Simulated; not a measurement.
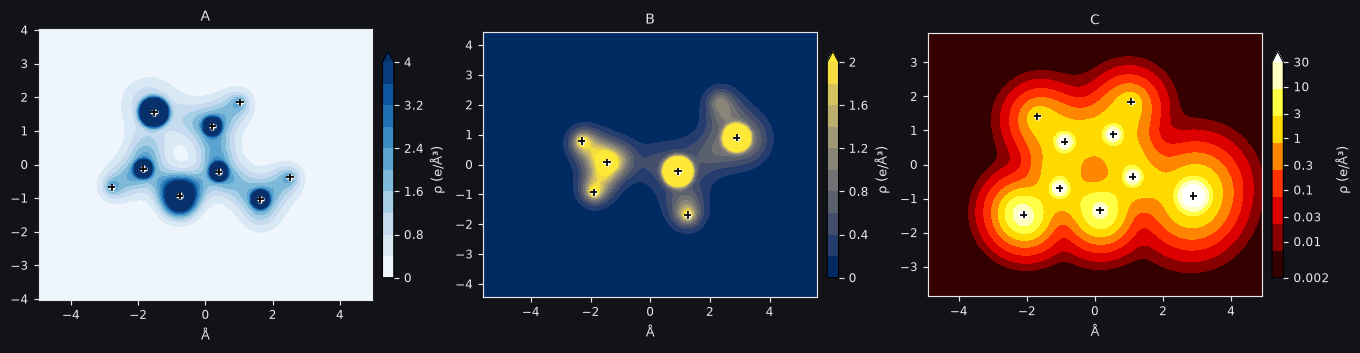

The electron density of 3 systems, each on a plane through atoms (crosses mark nuclei in the plane).

These are results of isolated molecule in a Gaussian basis; Kohn-Sham density functional theory, functional PBE0, not measurements.

System 1: C₃H₉PSi (SMILES P[SiH]1CCC1), the plane of atoms H11, C2 and H12. Geometry: B3LYP-D3(BJ)/def2-SVP.

| atom | x (Å) | y (Å) | z (Å) |
| --- | --- | --- | --- |
| C | 1.8655 | 2.3919 | 0.1659 |
| C | 2.4145 | 0.9386 | 0.0027 |
| C | 1.2254 | 0.2452 | -0.7363 |
| P | -1.4494 | 2.5416 | -1.4481 |
| Si | 0.1252 | 1.6491 | -0.0698 |
| H | -1.5672 | 3.7501 | -0.6914 |
| H | -0.4855 | 3.0894 | -2.3515 |
| H | -0.5577 | 1.3145 | 1.2170 |
| H | 2.1415 | 2.9170 | 1.0916 |
| H | 2.1443 | 3.0271 | -0.6907 |
| H | 3.3807 | 0.8731 | -0.5257 |
| H | 2.5572 | 0.4790 | 0.9942 |
| H | 1.3388 | 0.3130 | -1.8309 |
| H | 1.0337 | -0.8050 | -0.4740 |

System 2: C₄H₂BrFO (SMILES Fc1ccc(Br)o1), the molecular plane. Geometry: PBE-D3(BJ)/def2-SVP.

```xyz
9

C    -0.3765   -1.9594   -0.7468
C    -0.0606   -0.8575   -1.4968
C     0.4573    0.0987   -0.5496
C     0.4052   -0.5144    0.6789
Br    0.8861    0.0508    2.3858
F    -0.8829   -3.1341   -1.0586
O    -0.1075   -1.7844    0.5687
H    -0.1810   -0.7435   -2.5780
H     0.8211    1.1103   -0.7546
```

System 3: C₄H₅OP, the plane of atoms P6, C4 and H11. Geometry: r2SCAN-D4/def2-SVP.

```xyz
11

C     1.2598   -0.2062    0.7069
C     0.3177    0.3824   -0.2803
C    -1.0160    0.6666   -0.2030
C    -0.0331    1.2292   -2.3329
O     0.8718    0.6995   -1.4810
P    -1.6282    1.3760   -1.7219
H     0.7338   -0.4326    1.6430
H     1.7069   -1.1370    0.3210
H     2.0867    0.4885    0.9276
H    -1.6102    0.4729    0.6914
H     0.3883    1.4922   -3.3048
```

Question: Which map belongs to which system?

Answer: Panel A is system 3, C₄H₅OP: the plane holds C, O, P and H. C–O (1.35 Å): the density is about 2.4 e/Å³ at the midpoint. Panel B is system 1, C₃H₉PSi: the plane holds C, P, Si and H. Si–P (2.27 Å): ρ is about 0.71 e/Å³ halfway, with its minimum of 0.61 e/Å³ about 0.8 Å from Si. Panel C is system 2, C₄H₂BrFO: the plane holds C, Br, F, O and H. C–F (1.32 Å): the density is about 2.5 e/Å³ at the midpoint.

Cost: 3 timed runs behind this (inputs of 9 to 14 atoms) took 6.9 to 12 s of wall time each, on 2 threads of Intel Xeon at 2.7 GHz. Launch command: `dft run input.yaml --threads 2 --pin off --max-ram 4350MiB --events-out events.jsonl --progress --plain --runs-dir runs`. The hosts were shared, and the program was a development build.
